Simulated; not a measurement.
# ScF3: what a guessed cell relaxes into, part 3 of 3

Aim: relax a trial structure of ScF3 and see where it ends.

DFT PBE, scalar-relativistic, plane waves, PAW. The steps go on from the part before.

### 5 Final relaxation

The end of the coarse run is made exact in the group found at a tolerance of 0.06 Å and reduced to its primitive cell.

Input file input.yaml:

```yaml
crystal:
  lattice:
    - [1.7773269399, 1.0261401872, 4.0447094994]
    - [-1.7773269399, 1.0261401872, 4.0447094994]
    - [0.0, -2.0522803744, 4.0447094994]
  atoms:
    - { symbol: Sc, position: [0.5, 0.5, 0.5] }
    - { symbol: F, position: [0.2165443028, 0.2165443028, 0.2165443028] }
    - { symbol: F, position: [0.7834556972, 0.7834556972, 0.7834556972] }
    - { symbol: F, position: [0.0, 0.0, 0.0] }
basis:
  ecutwfc: 420
kpoints:
  mp_grid: { grid: [12, 12, 12] }
hamiltonian:
  xc: pbe
scf:
  occupations: { method: gaussian, width: 0.02 }
output:
  forces: true
  stress: true
  eigenvalues: true
  write_density: true
  write_potential: true
  elf: true
  volumetric_format: npy
relax:
  adjacent_minimum: "off"
  f_tol: 0.01
  max_steps: 80
  cell: { stress_tol: 0.05 }
```

Launch:

```console
> dft run input.yaml --threads 1 --pin off --max-ram 2560MiB --backend cpu --events-out ev --progress --plain --runs-dir out
```

The program printed (excerpt; [...] marks lines left out):

```text
Warning: RAYON_NUM_THREADS=1 ignored (pool sized by the plan → 1); use --threads N
[...]
Pseudopotentials: kind: paw
Pseudopotential: Sc, paw, valence charge 11, recommended cutoff 420 eV (normal), Sc.paw
Pseudopotential: F, paw, valence charge 7, recommended cutoff 420 eV (normal), F.paw
Functional definition: PBE
[...]
Crystal: 4 atoms, lattice volume = 44.260 Å³
[...]
  cell:  # Å, volume = 44.2124 Å³
    - [1.7772318176462538, 1.0260852683304325, 4.040781617889834]
    - [-1.7772318176462538, 1.0260852683304325, 4.040781617889834]
    - [-1.5955881486305708e-35, -2.052170536660865, 4.040781617889834]
  atoms:
    - { symbol: Sc, position: [0.5, 0.5, 0.5] }
    - { symbol: F, position: [0.21659318903542346, 0.21659318903542346, 0.21659318903542346] }
    - { symbol: F, position: [0.7834068109645765, 0.7834068109645765, 0.7834068109645765] }
    - { symbol: F, position: [2.2337866552310233e-21, 2.233786655231023e-21, 2.2337866552310226e-21] }
```

It took 20 s on 1 thread of AMD EPYC 7R43 (Zen 3), shared host; peak memory 0.52 GiB.

Step by step:

| step | energy from step 1 (eV/cell) | largest force component (eV/Å) | pressure (GPa) | volume (Å³) |
| --- | --- | --- | --- | --- |
| 1 | 0.0000 | 0.0003 | -0.07 | 44.26 |
| 2 | -0.0003 | 0.0015 | 0.01 | 44.21 |
| 3 | 0.0000 | 0.0015 | 0.00 | 44.21 |

Step 1 is the start. Step 3 repeats the geometry before it on a plane-wave basis chosen anew for that cell, so its energy need not be comparable with the rows above.

Lengths and angles in the start's conventional setting:

|  | before | after | change |
| --- | --- | --- | --- |
| a (Å) | 3.555 | 3.554 | 0.0 % |
| b (Å) | 3.555 | 3.554 | 0.0 % |
| c (Å) | 12.134 | 12.122 | -0.1 % |
| volume (Å³/atom) | 11.07 | 11.05 | -0.1 % |
| shortest distance (Å) | 2.140 | 2.140 | 0.0 % |
| space group (0.01 Å) | R-3m | R-3m | same |

Forces and stress were held to the start's 12 operations: a distortion of lower symmetry was not tested.

The maps below are laid out on this run's own conventional cell (a, b, c = 3.554, 3.554, 12.122 Å).

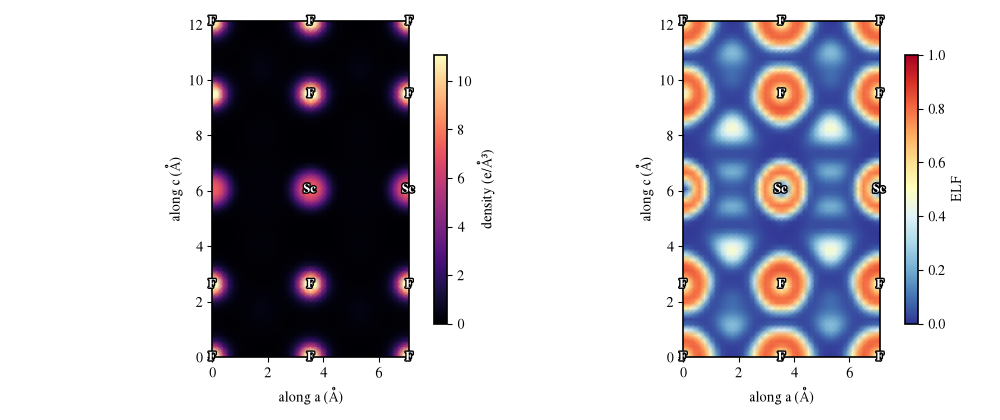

Density (left) and ELF (right) in a lattice plane of the grid's cell (edges 3.55 and 12.12 Å, at 0.000 of the third edge), which holds Sc and F. Only atoms in the plane are labelled; the density scale stops at 11.08 e/Å³. Both are smooth fields of the valence electrons: close to the nuclei they are not physical.

The highest ELF values outside the cores: 0.84 in the shell around F, 0.6 Å from F.

### 6 What came out

What follows sums up all 3 parts. Changes of volume or cell count from the first structure of part 1.

| quantity | value |
| --- | --- |
| symmetry at the end (tolerance 0.02 Å) | space group R-3m (No. 166) |
| conventional cell | a = 3.554 Å, b = 3.554 Å, c = 12.122 Å, α = 90.00°, β = 90.00°, γ = 120.00° |
| volume | 11.05 Å³/atom |
| energy over the elements (uncorrected; H, N, O, F and Cl as molecules) | -3.34 eV/atom |
| gap on the mesh | 3.46 eV |

In words: The space group R-3m (No. 166) is kept, and the volume per atom shrinks by 29.1 % from the first guess. A negative formation energy is needed for stability but isn't enough; other structures and compounds were not set against it here. No finished test with a distortion of lower symmetry is shown, so the end may be a saddle point. Other magnetic orders were not searched.

Counted by bands, a gap of 0.11 eV stays open on the mesh in one run that reads as metallic: the smearing reaches across it.
